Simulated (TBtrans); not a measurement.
# Eigenchannels: Li chain with one bond drawn out by 0.3 Å

The transmission of a Li chain with one bond drawn out by 0.3 Å is taken apart here into eigenchannels, independent ways through the junction (PBE in SIESTA and TBtrans, DZP basis). They are numbered by size at each energy, so that one number can stand for different waves at different energies. The atoms stand where they were built, without relaxation. Both spins are treated alike.

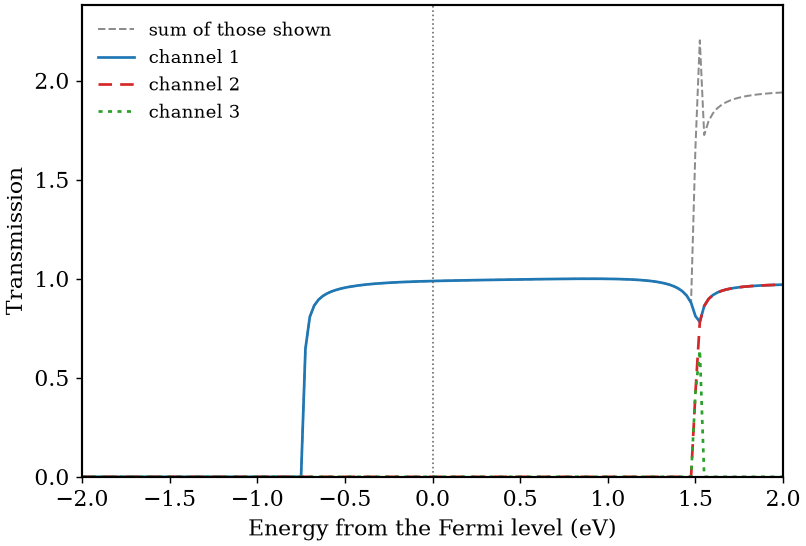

At the Fermi level channel 1, channel 2 and channel 3 pass 0.99, 0.00 and 0.00 of an electron wave for each spin; at low temperature practically all the current takes one of them. In this window channel 2 passes more than a tenth only from 1.50 eV on. The leads are straight, evenly spaced chains, which a free chain of such atoms needn't be.

Values given without a source come from calculations.

The run (TBtrans, transmission, PBE, Li, 10 atoms, k-mesh 1×1×2, basis DZP, transverse mesh 1×1) took 1.1 s on 2 MPI ranks of Intel Xeon Platinum 8259CL at 2.50GHz (Skylake/Cascade Lake), shared host. The earlier runs whose files it reads are not counted.
